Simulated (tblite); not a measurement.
# Geometry relaxation of C₅H₉BO₂ (part 1 of 2)

System: C₅H₉BO₂.
Method: GFN2-xTB geometry optimisation, gas phase (tblite 0.8.0).

It belongs to a series of runs on one base structure; here: constitutional isomer.

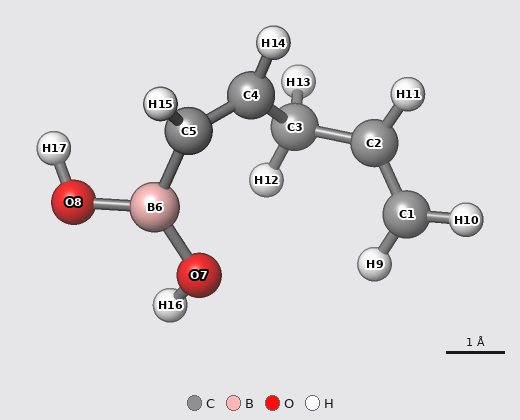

Fig. 1: The structure as given in the input (ball-and-stick view, seen at a tilt; atoms are numbered from 1 in the order of the input). Bond lengths as drawn: B–C 1.57 Å, B–O 1.44 to 1.45 Å, C–C 1.34 to 1.49 Å, C–H 1.09 to 1.12 Å and H–O 1.00 Å.

Input file:
```
{"job": {"kind": "relax", "xc": "GFN2-xTB", "basis": "xTB"}, "charge": 0, "multiplicity": 1}
C      2.191800    -1.491400    -0.139100
C      1.996400    -0.153500    -0.098900
C      0.724400     0.485900    -0.444800
C      0.227900     1.236700     0.738500
C     -0.940200     0.949300     1.325900
B     -1.907000    -0.165000     0.795900
O     -1.508700    -1.514500     0.483500
O     -3.249400     0.291800     0.490700
H      1.400200    -2.171900    -0.443700
H      3.179200    -1.855900     0.156500
H      2.808700     0.506600     0.221900
H     -0.024000    -0.270000    -0.808200
H      0.945700     1.205900    -1.268800
H      0.876400     2.012000     1.134600
H     -1.223100     1.546000     2.188700
H     -2.178200    -1.883800    -0.157400
H     -3.326800     1.283700     0.464200
```

The first line tells a small driver script what to run in tblite; the rest is the geometry in Å.

Machine: 1 CPU thread, shared host.

Launched with:
```bash
OMP_NUM_THREADS=1 python <driver script> task.json out
```

What the program printed:
```
step      E/eV     max force
  0    -670.86656    3.064
  1    -671.14935    1.930
  2    -671.28292    1.139
  3    -671.33293    0.845
  4    -671.36635    0.400
  5    -671.37867    0.380
  6    -671.39619    0.319
  7    -671.41017    0.381
  8    -671.42310    0.357
  9    -671.43170    0.193
 10    -671.43831    0.197
 11    -671.44446    0.203
 12    -671.44930    0.187
 13    -671.45309    0.178
 14    -671.45654    0.162
 15    -671.46070    0.188
 16    -671.46495    0.220
 17    -671.46859    0.191
 18    -671.47181    0.147
 19    -671.47524    0.207
 20    -671.47887    0.212
 21    -671.48216    0.153
 22    -671.48459    0.125
 23    -671.48652    0.144
 24    -671.48828    0.124
 25    -671.48961    0.091
 26    -671.49037    0.077
 27    -671.49096    0.078
 28    -671.49156    0.068
 29    -671.49219    0.064
 30    -671.49269    0.044
 31    -671.49304    0.039
 32    -671.49331    0.041
 33    -671.49355    0.037
 34    -671.49375    0.029
 35    -671.49392    0.033
 36    -671.49407    0.028
 37    -671.49424    0.029
 38    -671.49441    0.029
 39    -671.49459    0.038
 40    -671.49475    0.037
 41    -671.49493    0.038
 42    -671.49513    0.038
 43    -671.49535    0.037
 44    -671.49558    0.038
 45    -671.49582    0.038
 46    -671.49613    0.049
 47    -671.49663    0.065
 48    -671.49736    0.081
 49    -671.49820    0.082
 50    -671.49908    0.080
 51    -671.50013    0.094
 52    -671.50161    0.118
 53    -671.50385    0.146
 54    -671.50671    0.179
 55    -671.50971    0.174
 56    -671.51019    0.210
 57    -671.50839    0.371
 58    -671.51392    0.123
 59    -671.51514    0.083
 60    -671.51734    0.225
 61    -671.51918    0.121
 62    -671.52228    0.309
 63    -671.52339    0.205
 64    -671.52475    0.162
 65    -671.52626    0.184
 66    -671.52781    0.114
 67    -671.52980    0.067
 68    -671.53018    0.070
 69    -671.53102    0.083
 70    -671.53183    0.088
 71    -671.53261    0.073
 72    -671.53325    0.066
 73    -671.53385    0.067
 74    -671.53469    0.067
 75    -671.53546    0.088
 76    -671.53628    0.101
 77    -671.53684    0.107
 78    -671.53756    0.069
 79    -671.53811    0.035
 80    -671.53851    0.033
 81    -671.53865    0.042
 82    -671.53882    0.041
 83    -671.53905    0.040
 84    -671.53934    0.040
 85    -671.53964    0.051
 86    -671.53993    0.044
 87    -671.54017    0.043
 88    -671.54057    0.035
 89    -671.54081    0.049
 90    -671.54110    0.053
 91    -671.54130    0.026
 92    -671.54146    0.034
 93    -671.54154    0.026
 94    -671.54161    0.023
 95    -671.54166    0.011
 96    -671.54171    0.012
 97    -671.54173    0.014
 98    -671.54175    0.013
 99    -671.54177    0.010
```

Trajectory as extended XYZ (Å, eV, eV/Å), 28 of the 100 frames kept, from step=0 to step=99:
```
17
Properties=species:S:1:pos:R:3:forces:R:3 step=0 energy=-670.86656
C     2.1918   -1.4914   -0.1391    0.2570   1.7660   0.2320
C     1.9964   -0.1535   -0.0989    1.1050  -2.2810   0.1890
C     0.7244    0.4859   -0.4448   -0.6220   0.3300  -1.1680
C     0.2279    1.2367    0.7385   -0.7430  -0.1610   0.4200
C    -0.9402    0.9493    1.3259    0.7950  -0.1600   0.0280
B    -1.9070   -0.1650    0.7959   -1.2770  -0.8270  -0.8530
O    -1.5087   -1.5145    0.4835   -2.0900   2.1550  -0.6130
O    -3.2494    0.2918    0.4907    1.7240   0.3360  -0.0230
H     1.4002   -2.1719   -0.4437    0.4590   0.2190   0.1820
H     3.1792   -1.8559    0.1565   -0.6270  -0.2150  -0.2380
H     2.8087    0.5066    0.2219   -0.3040  -0.2570  -0.1150
H    -0.0240   -0.2700   -0.8082    0.7180   0.7830   0.3960
H     0.9457    1.2059   -1.2688   -0.3200  -0.2560   0.2920
H     0.8764    2.0120    1.1346   -0.0620  -0.0130  -0.1500
H    -1.2231    1.5460    2.1887   -0.0980  -0.0980  -0.0870
H    -2.1782   -1.8838   -0.1574    0.9380   0.3400   1.2310
H    -3.3268    1.2837    0.4642    0.1480  -1.6610   0.2780
17
Properties=species:S:1:pos:R:3:forces:R:3 step=4 energy=-671.36635
C     2.2058   -1.4748   -0.1323    0.1390   0.0350   0.0420
C     2.0082   -0.1737   -0.1018    0.3090  -0.0310   0.0460
C     0.7340    0.4968   -0.4597   -0.1950   0.1140  -0.1980
C     0.2154    1.2262    0.7384    0.1750   0.0320   0.0310
C    -0.9253    0.9164    1.3383    0.0720   0.1780   0.2130
B    -1.9388   -0.1398    0.7735   -0.0650  -0.0980  -0.1630
O    -1.5792   -1.4061    0.4717    0.1250   0.0240  -0.0860
O    -3.1989    0.2728    0.4636   -0.2420   0.0060  -0.3190
H     1.4319   -2.1563   -0.4316   -0.0260  -0.0820  -0.0130
H     3.1595   -1.8838    0.1483    0.0120  -0.1840   0.0040
H     2.7985    0.4925    0.2176    0.0780   0.0090   0.0150
H     0.0021   -0.2373   -0.7961    0.0740   0.0650  -0.0050
H     0.9296    1.2070   -1.2706   -0.0450   0.0720   0.0040
H     0.8672    2.0085    1.1210   -0.1110  -0.0270  -0.0590
H    -1.2291    1.5325    2.1825    0.0140  -0.1470  -0.0120
H    -2.1687   -1.8888   -0.1125   -0.1530   0.0590   0.3170
H    -3.3192    1.2201    0.4891   -0.1600  -0.0260   0.1820
17
Properties=species:S:1:pos:R:3:forces:R:3 step=7 energy=-671.41017
C     2.2199   -1.4742   -0.1284   -0.0170  -0.1410  -0.0370
C     2.0271   -0.1714   -0.1060   -0.0250   0.0780  -0.0520
C     0.7383    0.5082   -0.4686    0.2060  -0.1160   0.0410
C     0.2240    1.2211    0.7397   -0.2290  -0.0570   0.0670
C    -0.9163    0.9141    1.3505   -0.0980  -0.0210  -0.3680
B    -1.9477   -0.1215    0.7540   -0.0690  -0.1580  -0.1360
O    -1.5718   -1.3817    0.4601    0.0940  -0.0740  -0.0320
O    -3.2184    0.2635    0.4117    0.2450   0.1260   0.0170
H     1.4415   -2.1586   -0.4285    0.0270   0.0660   0.0060
H     3.1619   -1.9193    0.1490   -0.0260   0.0270   0.0170
H     2.8132    0.4944    0.2207    0.0980   0.0320  -0.0050
H     0.0118   -0.2264   -0.7982   -0.0160  -0.0610  -0.0760
H     0.9204    1.2229   -1.2771    0.0300   0.0600   0.0280
H     0.8566    2.0103    1.1118    0.1490   0.1500   0.0990
H    -1.2304    1.5151    2.1900    0.0430   0.0510   0.2000
H    -2.1955   -1.8880   -0.0626   -0.1300   0.0050   0.1740
H    -3.3417    1.2036    0.5215   -0.2830   0.0310   0.0560
17
Properties=species:S:1:pos:R:3:forces:R:3 step=11 energy=-671.44446
C     2.2299   -1.4772   -0.1301    0.0030   0.0530  -0.0040
C     2.0478   -0.1699   -0.1135    0.0180   0.0020   0.0510
C     0.7578    0.5075   -0.4686   -0.0990   0.0750  -0.0110
C     0.2223    1.2210    0.7413    0.1010   0.0410  -0.0460
C    -0.9333    0.9227    1.3252    0.1720   0.0930   0.0530
B    -1.9485   -0.1185    0.7224    0.0650   0.0820  -0.0160
O    -1.5615   -1.3795    0.4442   -0.1410   0.0080   0.0230
O    -3.2083    0.2749    0.3728   -0.1080  -0.0330   0.0330
H     1.4467   -2.1524   -0.4280   -0.0630   0.0160  -0.0300
H     3.1612   -1.9396    0.1532    0.0180   0.0760   0.0080
H     2.8374    0.4955    0.2181    0.0100  -0.0510  -0.0570
H     0.0268   -0.2244   -0.8114    0.1150   0.0170   0.0050
H     0.9217    1.2397   -1.2704    0.0960  -0.0430   0.0790
H     0.8595    2.0183    1.1179   -0.0450  -0.1250   0.0390
H    -1.2208    1.4951    2.2059   -0.0170  -0.0520  -0.1420
H    -2.2390   -1.8934    0.0047   -0.0620  -0.0960   0.0190
H    -3.4067    1.1922    0.5558   -0.0620  -0.0640  -0.0040
17
Properties=species:S:1:pos:R:3:forces:R:3 step=15 energy=-671.46070
C     2.2313   -1.4731   -0.1331   -0.0250  -0.0280   0.0140
C     2.0556   -0.1665   -0.1097    0.0180   0.0070  -0.0260
C     0.7687    0.5151   -0.4676    0.1530  -0.0190  -0.0230
C     0.2363    1.2264    0.7348   -0.0370  -0.0450   0.0660
C    -0.9214    0.9306    1.3084   -0.1180  -0.1260  -0.0740
B    -1.9454   -0.1022    0.6994   -0.1400  -0.0700   0.0040
O    -1.5873   -1.3773    0.4415    0.0170  -0.0110   0.0270
O    -3.2171    0.2724    0.3664   -0.0620  -0.0560   0.0720
H     1.4397   -2.1408   -0.4327    0.0210   0.0200   0.0160
H     3.1631   -1.9309    0.1559   -0.0090   0.0110  -0.0280
H     2.8567    0.4882    0.2052    0.0450   0.0370   0.0180
H     0.0537   -0.2232   -0.8196   -0.0440   0.0130  -0.0040
H     0.9479    1.2465   -1.2575    0.0850   0.0740  -0.1150
H     0.8670    2.0062    1.1359    0.1550   0.0510   0.0530
H    -1.2197    1.4822    2.1917   -0.0200   0.0800  -0.0060
H    -2.2769   -1.9143    0.0480   -0.0370   0.0420   0.0240
H    -3.4591    1.1727    0.5723   -0.0010   0.0210  -0.0170
17
Properties=species:S:1:pos:R:3:forces:R:3 step=18 energy=-671.47181
C     2.2301   -1.4710   -0.1324    0.0420   0.0320   0.0120
C     2.0682   -0.1629   -0.1082    0.0670   0.0140  -0.0780
C     0.7901    0.5238   -0.4737    0.0020   0.0520   0.0400
C     0.2493    1.2251    0.7377   -0.0480  -0.0430  -0.0020
C    -0.9206    0.9244    1.2905   -0.0840   0.0890  -0.0810
B    -1.9640   -0.1013    0.6843    0.0120  -0.0130   0.1010
O    -1.6083   -1.3807    0.4442    0.0020  -0.0050  -0.0040
O    -3.2449    0.2611    0.3753   -0.0110  -0.0110   0.0880
H     1.4336   -2.1310   -0.4349    0.0430   0.0030   0.0410
H     3.1650   -1.9214    0.1535   -0.0050  -0.0930  -0.0140
H     2.8782    0.4872    0.1972    0.0080   0.0010   0.0310
H     0.0714   -0.2172   -0.8252    0.0320   0.1370  -0.0190
H     0.9841    1.2601   -1.2624   -0.0090  -0.0290   0.0120
H     0.8918    1.9964    1.1576   -0.0520  -0.1310  -0.0240
H    -1.2241    1.4838    2.1729    0.0020  -0.0310  -0.0810
H    -2.3106   -1.9240    0.0831   -0.0240   0.0260   0.0030
H    -3.4962    1.1596    0.5799    0.0230   0.0040  -0.0260
17
Properties=species:S:1:pos:R:3:forces:R:3 step=22 energy=-671.48459
C     2.2395   -1.4645   -0.1306    0.0500  -0.0240  -0.0300
C     2.0945   -0.1546   -0.1201   -0.0040  -0.0150   0.0700
C     0.8176    0.5407   -0.4760    0.0010  -0.0620  -0.0600
C     0.2552    1.2143    0.7361    0.0110   0.0130  -0.0740
C    -0.9361    0.9334    1.2518    0.0470   0.0040   0.0170
B    -1.9857   -0.1042    0.6866    0.0110   0.0250  -0.0670
O    -1.6313   -1.3850    0.4480   -0.0490  -0.0210  -0.0050
O    -3.2788    0.2422    0.4104   -0.0220   0.0110   0.0740
H     1.4364   -2.1185   -0.4271    0.0040   0.0140   0.0190
H     3.1674   -1.9330    0.1478    0.0260  -0.0490   0.0100
H     2.9061    0.4880    0.1953    0.0290   0.0140  -0.0130
H     0.0944   -0.1832   -0.8393   -0.0370  -0.0630  -0.1020
H     1.0218    1.2732   -1.2641   -0.0330   0.0830   0.0600
H     0.9074    1.9581    1.1806   -0.0590   0.0060   0.0660
H    -1.2331    1.4846    2.1375   -0.0540   0.0450   0.0150
H    -2.3525   -1.9277    0.1209    0.0440   0.0400   0.0220
H    -3.5297    1.1483    0.5818    0.0330  -0.0210  -0.0010
17
Properties=species:S:1:pos:R:3:forces:R:3 step=26 energy=-671.49037
C     2.2528   -1.4649   -0.1335   -0.0090  -0.0050   0.0230
C     2.1078   -0.1542   -0.1173   -0.0120  -0.0120  -0.0340
C     0.8296    0.5401   -0.4842   -0.0130   0.0140   0.0340
C     0.2571    1.2101    0.7271   -0.0180  -0.0310   0.0560
C    -0.9398    0.9384    1.2346   -0.0300  -0.0230  -0.0020
B    -1.9929   -0.1004    0.6779   -0.0130  -0.0010   0.0150
O    -1.6434   -1.3846    0.4499    0.0190   0.0100  -0.0190
O    -3.2964    0.2328    0.4375    0.0000   0.0030   0.0050
H     1.4397   -2.1104   -0.4203    0.0060  -0.0100  -0.0110
H     3.1734   -1.9483    0.1469    0.0150   0.0160   0.0020
H     2.9229    0.4898    0.1917   -0.0310  -0.0110  -0.0200
H     0.1033   -0.1764   -0.8655    0.0640  -0.0130  -0.0400
H     1.0340    1.2931   -1.2538    0.0110   0.0010   0.0270
H     0.9041    1.9406    1.2005   -0.0020   0.0190  -0.0270
H    -1.2445    1.4906    2.1200    0.0000   0.0150  -0.0450
H    -2.3719   -1.9270    0.1427    0.0090   0.0010   0.0060
H    -3.5427    1.1429    0.5854    0.0060   0.0270   0.0280
17
Properties=species:S:1:pos:R:3:forces:R:3 step=29 energy=-671.49219
C     2.2554   -1.4668   -0.1314   -0.0090   0.0050  -0.0030
C     2.1090   -0.1564   -0.1200    0.0090   0.0080   0.0050
C     0.8312    0.5396   -0.4828    0.0000  -0.0020  -0.0110
C     0.2551    1.2041    0.7314    0.0340  -0.0200  -0.0350
C    -0.9457    0.9361    1.2305    0.0380   0.0400   0.0160
B    -1.9970   -0.1013    0.6783   -0.0090  -0.0110   0.0190
O    -1.6432   -1.3833    0.4482   -0.0210  -0.0110  -0.0320
O    -3.3020    0.2320    0.4498   -0.0260   0.0240  -0.0180
H     1.4416   -2.1102   -0.4196    0.0010  -0.0360  -0.0040
H     3.1775   -1.9496    0.1468   -0.0050   0.0240   0.0010
H     2.9223    0.4892    0.1876    0.0040  -0.0010  -0.0070
H     0.1136   -0.1779   -0.8806    0.0310   0.0240   0.0150
H     1.0383    1.3002   -1.2456    0.0060  -0.0110   0.0440
H     0.9017    1.9390    1.2027   -0.0420  -0.0300  -0.0370
H    -1.2497    1.4975    2.1086   -0.0350   0.0180   0.0090
H    -2.3737   -1.9261    0.1461    0.0200  -0.0110   0.0050
H    -3.5414    1.1460    0.5893    0.0050  -0.0070   0.0350
17
Properties=species:S:1:pos:R:3:forces:R:3 step=33 energy=-671.49355
C     2.2571   -1.4682   -0.1310    0.0070  -0.0030  -0.0080
C     2.1142   -0.1575   -0.1215    0.0010  -0.0040   0.0040
C     0.8378    0.5389   -0.4832   -0.0010   0.0020   0.0050
C     0.2559    1.1963    0.7301   -0.0340   0.0140   0.0060
C    -0.9484    0.9379    1.2258   -0.0320  -0.0170  -0.0070
B    -2.0031   -0.1005    0.6775   -0.0010   0.0040  -0.0070
O    -1.6478   -1.3811    0.4416    0.0060   0.0110   0.0060
O    -3.3101    0.2331    0.4546    0.0110   0.0020   0.0070
H     1.4447   -2.1143   -0.4190    0.0100  -0.0070   0.0070
H     3.1801   -1.9482    0.1472    0.0090   0.0000   0.0050
H     2.9278    0.4885    0.1827    0.0230  -0.0080   0.0070
H     0.1272   -0.1758   -0.8927   -0.0310  -0.0090   0.0050
H     1.0468    1.3090   -1.2333    0.0190   0.0120  -0.0160
H     0.8967    1.9335    1.2011    0.0180   0.0100  -0.0050
H    -1.2588    1.5048    2.0994    0.0060   0.0080  -0.0130
H    -2.3794   -1.9302    0.1568   -0.0090  -0.0200  -0.0260
H    -3.5478    1.1458    0.6034   -0.0020   0.0060   0.0290
17
Properties=species:S:1:pos:R:3:forces:R:3 step=37 energy=-671.49424
C     2.2590   -1.4694   -0.1321    0.0110   0.0000   0.0130
C     2.1148   -0.1587   -0.1206   -0.0090  -0.0030   0.0010
C     0.8376    0.5383   -0.4829   -0.0020   0.0010  -0.0010
C     0.2510    1.1959    0.7289    0.0270   0.0070  -0.0080
C    -0.9533    0.9375    1.2250    0.0230   0.0160  -0.0090
B    -2.0061   -0.1016    0.6786   -0.0040  -0.0050  -0.0120
O    -1.6494   -1.3809    0.4389   -0.0100  -0.0130  -0.0090
O    -3.3122    0.2356    0.4599   -0.0200   0.0040   0.0030
H     1.4486   -2.1197   -0.4173    0.0110   0.0100   0.0030
H     3.1832   -1.9458    0.1482    0.0100  -0.0080  -0.0030
H     2.9317    0.4856    0.1823   -0.0200  -0.0170  -0.0020
H     0.1256   -0.1756   -0.8946    0.0100   0.0170   0.0040
H     1.0526    1.3117   -1.2297   -0.0100  -0.0260   0.0000
H     0.8952    1.9330    1.1966   -0.0150   0.0130   0.0060
H    -1.2632    1.5118    2.0937   -0.0040  -0.0050  -0.0010
H    -2.3769   -1.9343    0.1495    0.0080   0.0140  -0.0080
H    -3.5451    1.1487    0.6155   -0.0060  -0.0060   0.0230
17
Properties=species:S:1:pos:R:3:forces:R:3 step=40 energy=-671.49475
C     2.2635   -1.4705   -0.1308   -0.0110  -0.0150   0.0070
C     2.1149   -0.1604   -0.1200    0.0170  -0.0140   0.0090
C     0.8388    0.5387   -0.4823    0.0310  -0.0200  -0.0040
C     0.2504    1.1973    0.7271    0.0060  -0.0060  -0.0010
C    -0.9551    0.9389    1.2204   -0.0020   0.0020  -0.0150
B    -2.0096   -0.1014    0.6749    0.0030   0.0070   0.0090
O    -1.6528   -1.3807    0.4349    0.0020   0.0100  -0.0180
O    -3.3174    0.2373    0.4640    0.0050  -0.0030   0.0140
H     1.4541   -2.1215   -0.4152   -0.0070  -0.0130  -0.0030
H     3.1885   -1.9469    0.1488   -0.0020   0.0130  -0.0060
H     2.9340    0.4801    0.1815   -0.0070   0.0300   0.0090
H     0.1269   -0.1725   -0.8970   -0.0060  -0.0050   0.0020
H     1.0574    1.3114   -1.2276   -0.0060  -0.0050  -0.0200
H     0.8926    1.9352    1.1954   -0.0060   0.0200   0.0120
H    -1.2669    1.5153    2.0870   -0.0060  -0.0070   0.0020
H    -2.3780   -1.9369    0.1458   -0.0050   0.0160  -0.0080
H    -3.5485    1.1486    0.6327   -0.0060  -0.0090   0.0110
17
Properties=species:S:1:pos:R:3:forces:R:3 step=44 energy=-671.49558
C     2.2676   -1.4758   -0.1269    0.0020   0.0170  -0.0120
C     2.1180   -0.1657   -0.1169   -0.0100   0.0220  -0.0040
C     0.8441    0.5356   -0.4820   -0.0340   0.0170   0.0020
C     0.2514    1.1990    0.7243   -0.0080   0.0060  -0.0030
C    -0.9571    0.9418    1.2118    0.0040  -0.0070   0.0160
B    -2.0129   -0.1000    0.6720    0.0120   0.0040  -0.0070
O    -1.6555   -1.3772    0.4231    0.0160   0.0140  -0.0260
O    -3.3228    0.2390    0.4749    0.0050  -0.0140   0.0260
H     1.4606   -2.1290   -0.4128   -0.0010  -0.0060   0.0030
H     3.1966   -1.9459    0.1486   -0.0040  -0.0120   0.0090
H     2.9340    0.4795    0.1841    0.0040   0.0020   0.0120
H     0.1269   -0.1702   -0.8977    0.0170  -0.0290   0.0160
H     1.0622    1.3065   -1.2302    0.0170  -0.0110   0.0020
H     0.8856    1.9441    1.1943    0.0010  -0.0190  -0.0170
H    -1.2734    1.5184    2.0773    0.0060   0.0040  -0.0110
H    -2.3792   -1.9350    0.1339   -0.0170   0.0170  -0.0030
H    -3.5530    1.1469    0.6617   -0.0100  -0.0030  -0.0010
17
Properties=species:S:1:pos:R:3:forces:R:3 step=48 energy=-671.49736
C     2.2760   -1.4803   -0.1234    0.0150   0.0090   0.0080
C     2.1203   -0.1700   -0.1100   -0.0020  -0.0090   0.0210
C     0.8469    0.5313   -0.4810    0.0480  -0.0420  -0.0130
C     0.2485    1.2040    0.7156    0.0050  -0.0040  -0.0250
C    -0.9610    0.9447    1.1981   -0.0010   0.0250   0.0070
B    -2.0151   -0.0963    0.6663   -0.0260  -0.0180   0.0030
O    -1.6565   -1.3657    0.3836   -0.0220  -0.0290  -0.0580
O    -3.3329    0.2361    0.5185   -0.0320   0.0010  -0.0020
H     1.4750   -2.1457   -0.4060    0.0330   0.0740   0.0010
H     3.2098   -1.9446    0.1511   -0.0350   0.0080   0.0060
H     2.9330    0.4800    0.1948   -0.0170  -0.0450  -0.0060
H     0.1332   -0.1797   -0.8931    0.0050  -0.0080   0.0030
H     1.0796    1.2915   -1.2358   -0.0350   0.0050   0.0080
H     0.8731    1.9553    1.1862    0.0400   0.0000  -0.0250
H    -1.2867    1.5308    2.0514    0.0040   0.0350   0.0540
H    -2.3866   -1.9206    0.1021    0.0170   0.0310   0.0130
H    -3.5638    1.1411    0.7210    0.0040  -0.0330   0.0040
```

Time and hardware: the GFN2-xTB geometry optimisation behind this (17 atoms in its input) took 0.59 s of wall time on one thread of Arm Neoverse V1, with a peak memory of 0.18 GiB. The machine was shared, so the time is rough.
